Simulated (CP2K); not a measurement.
**CH5BFNO (SMILES COB(N)F): PM6**

Aim: the vertical ionisation energy of CH5BFNO at PM6, from 2 runs. 

The results are computed with CP2K 2026.2.

5 further runs of the same task are left out: 1 that didn't finish, 4 set aside as unsound or not needed.

### 1 The structure to begin with

The species is CH5BFNO (10 atoms), meant as a singlet with charge 0. As SMILES, `COB(N)F`. Geometry: relaxed at PBE0-D4/def2-TZVP. This is one conformer, not always the lowest.

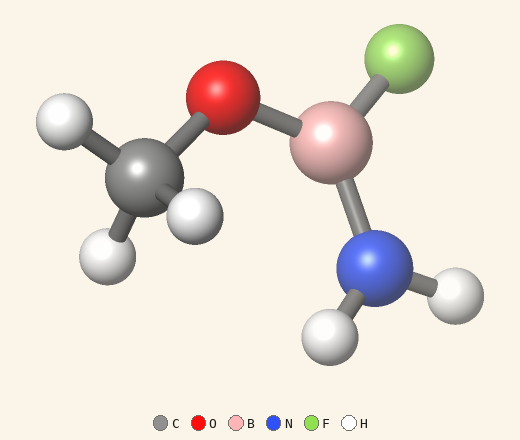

The structure, seen from a chosen angle (carbon grey, oxygen red, boron pink, nitrogen blue, fluorine green, hydrogen white).

### 2 A single-point energy at PM6

The input, molecule.xyz:

```xyz
10

C     -1.333500     0.263000    -0.477800
O     -0.091800     0.111300    -1.118500
B      1.035100    -0.141800    -0.402100
N      1.089100    -0.275300     0.995100
F      2.166400    -0.269400    -1.105200
H     -1.324800     1.107400     0.220800
H     -1.619300    -0.645300     0.064900
H     -2.085400     0.457300    -1.242600
H      0.293200    -0.194900     1.599400
H      1.953900    -0.463200     1.468800
```

The input, qs.inp:

```
&GLOBAL
   PROJECT_NAME qs
   RUN_TYPE ENERGY
   PRINT_LEVEL MEDIUM
&END GLOBAL
&FORCE_EVAL
   METHOD QUICKSTEP
   &DFT
      CHARGE 0
      MULTIPLICITY 1
      &QS
         METHOD PM6
         EPS_DEFAULT 1.0E-10
         &SE
            &COULOMB
               CUTOFF [angstrom] 50
               RC_RANGE [angstrom] 0
            &END COULOMB
            &EXCHANGE
               CUTOFF [angstrom] 50
               RC_RANGE [angstrom] 0
            &END EXCHANGE
         &END SE
      &END QS
      &POISSON
         PERIODIC NONE
         POISSON_SOLVER ANALYTIC
      &END POISSON
      &SCF
         SCF_GUESS ATOMIC
         EPS_SCF 1.0E-07
         MAX_SCF 30
         &OT ON
            MINIMIZER CG
            PRECONDITIONER FULL_ALL
         &END OT
         &OUTER_SCF
            EPS_SCF 1.0E-07
            MAX_SCF 8
         &END OUTER_SCF
      &END SCF
      &PRINT
         &MOMENTS
            PERIODIC F
            REFERENCE COM
            MAX_MOMENT 1
         &END MOMENTS
         &MO_CUBES
            NLUMO 1
            NHOMO -1
            WRITE_CUBE F
         &END MO_CUBES
         &HIRSHFELD OFF
         &END HIRSHFELD
      &END PRINT
   &END DFT
   &SUBSYS
      &CELL
         ABC [angstrom] 12.3 9.8 10.8
         PERIODIC NONE
      &END CELL
      &TOPOLOGY
         COORD_FILE_NAME molecule.xyz
         COORD_FILE_FORMAT XYZ
         &CENTER_COORDINATES
         &END CENTER_COORDINATES
      &END TOPOLOGY
   &END SUBSYS
&END FORCE_EVAL
```

The run is started by

```bash
OMP_NUM_THREADS=1 cp2k.psmp qs.inp > qs.out
```

The log of the run:

```text
CP2K| version string:                                       CP2K version 2026.2
[...]
 GLOBAL| Method name                                                        CP2K
[...]
 GLOBAL| Run type                                                         ENERGY
[...]
                             - Atoms:                                         10
[...]
                             - Spherical basis functions:                     25
[...]
 Number of electrons:                                                         30
[...]
     1 OT CG       0.15E+00    0.0     0.39803957       -37.7601859718 -3.78E+01
[...]
     7 OT CG       0.40E+00    0.0     0.00000009       -43.8012233448 -9.59E-12
  *** SCF run converged in     7 steps ***
  Core-core repulsion energy [eV]:                           2215.14435821465759
  Core Hamiltonian energy [eV]:                             -1977.31813238240215
  Two-electron integral energy [eV]:                        -2859.43625530677082
  Electronic energy [eV]:                                   -3407.03626003578756
  Total energy [eV]:                                        -1191.89190182112975
  Atomic reference energy [eV]:                              1184.10309580051853
  Heat of formation [kcal/mol]:                              -179.61414802248464
[...]
 SE_DIPOLE| Moment [Debye]          2.32758045      -0.08454246      -3.44775115
 SE_DIPOLE| Derivative [a.u.]       0.00000000       0.00000000       0.00000000
 *** WARNING in qs_scf_post_se.F:140 :: Printing of MO cube files not ***
 *** implemented for Semi-Empirical method.                           ***
 ENERGY| Total FORCE_EVAL ( QS ) energy [hartree]            -43.801223344764068
[...]
```

Run time: 0.83 s. Hardware: 1 thread of Arm Neoverse V1, shared host; peak memory 0.14 GiB.

### 3 The doublet cation, same level

molecule.xyz is that of step 2.

The input, job.inp:

```
&GLOBAL
  PROJECT_NAME job
  RUN_TYPE ENERGY
  PRINT_LEVEL MEDIUM
&END
&FORCE_EVAL
  METHOD Quickstep
  &DFT
    CHARGE 1
    MULTIPLICITY 2
    LSD T
    &QS
      METHOD PM6
      EPS_DEFAULT 1.0E-10
      &SE
        &COULOMB
          CUTOFF [angstrom] 50
          RC_RANGE [angstrom] 0
        &END
        &EXCHANGE
          CUTOFF [angstrom] 50
          RC_RANGE [angstrom] 0
        &END
      &END
    &END
    # cluster boundary conditions
    &POISSON
      PERIODIC NONE
      POISSON_SOLVER ANALYTIC
    &END
    &SCF
      SCF_GUESS ATOMIC
      EPS_SCF 1.0E-07
      MAX_SCF 30
      &OT ON
        MINIMIZER CG
        PRECONDITIONER FULL_ALL
      &END
      &OUTER_SCF
        EPS_SCF 1.0E-07
        MAX_SCF 8
      &END
    &END
    # extra output
    &PRINT
      &MOMENTS
        PERIODIC F
        REFERENCE COM
        MAX_MOMENT 1
      &END
      &MO_CUBES
        NLUMO 1
        NHOMO -1
        WRITE_CUBE F
      &END
      &HIRSHFELD OFF
      &END
    &END
  &END
  # atoms, cell and kinds
  &SUBSYS
    &CELL
      ABC [angstrom] 12.3 9.8 10.8
      PERIODIC NONE
    &END
    &TOPOLOGY
      COORD_FILE_NAME molecule.xyz
      COORD_FILE_FORMAT XYZ
      &CENTER_COORDINATES
      &END
    &END
  &END
&END
```

The run is started by

```bash
OMP_NUM_THREADS=1 cp2k.psmp job.inp > job.out
```

The log of the run:

```text
CP2K| version string:                                       CP2K version 2026.2
[...]
 GLOBAL| Method name                                                        CP2K
[...]
 GLOBAL| Run type                                                         ENERGY
[...]
                             - Atoms:                                         10
[...]
                             - Spherical basis functions:                     25
[...]
 Number of electrons:                                                         15
[...]
     1 OT CG       0.15E+00    0.0     0.19879532       -37.3730594042 -3.74E+01
[...]
    10 OT CG       0.85E+00    0.0     0.00000008       -43.4445037425 -1.80E-11
  *** SCF run converged in    10 steps ***
  Core-core repulsion energy [eV]:                           2215.14435821465759
  Core Hamiltonian energy [eV]:                             -1927.65558550573542
  Two-electron integral energy [eV]:                        -2939.34768100581960
  Electronic energy [eV]:                                   -3397.32942600864544
  Total energy [eV]:                                        -1182.18506779398763
  Atomic reference energy [eV]:                              1184.10309580051853
  Heat of formation [kcal/mol]:                                44.23078009192095
[...]
 SE_DIPOLE| Moment [Debye]          1.68944972       0.36294964      -7.26827087
 SE_DIPOLE| Derivative [a.u.]       0.00000000       0.00000000       0.00000000
 *** WARNING in qs_scf_post_se.F:140 :: Printing of MO cube files not ***
 *** implemented for Semi-Empirical method.                           ***
 ENERGY| Total FORCE_EVAL ( QS ) energy [hartree]            -43.444503742471468
[...]
```

Wall time 1.2 s (1 thread of Arm Neoverse V1, shared host); peak memory 0.14 GiB.

### 4 What came out

At PM6:

```
                                          quantity            value
                     singlet CH5BFNO: total energy     -43.80122 Eh
                    singlet CH5BFNO: dipole moment           4.16 D
                singlet CH5BFNO: heat of formation  -179.6 kcal/mol
                      doublet cation: total energy     -43.44450 Eh
                 doublet cation: heat of formation    44.2 kcal/mol
vertical ionisation energy (to the doublet cation)         9.707 eV
```

What this shows: The vertical ionisation energy comes to 9.71 eV (937 kJ/mol).
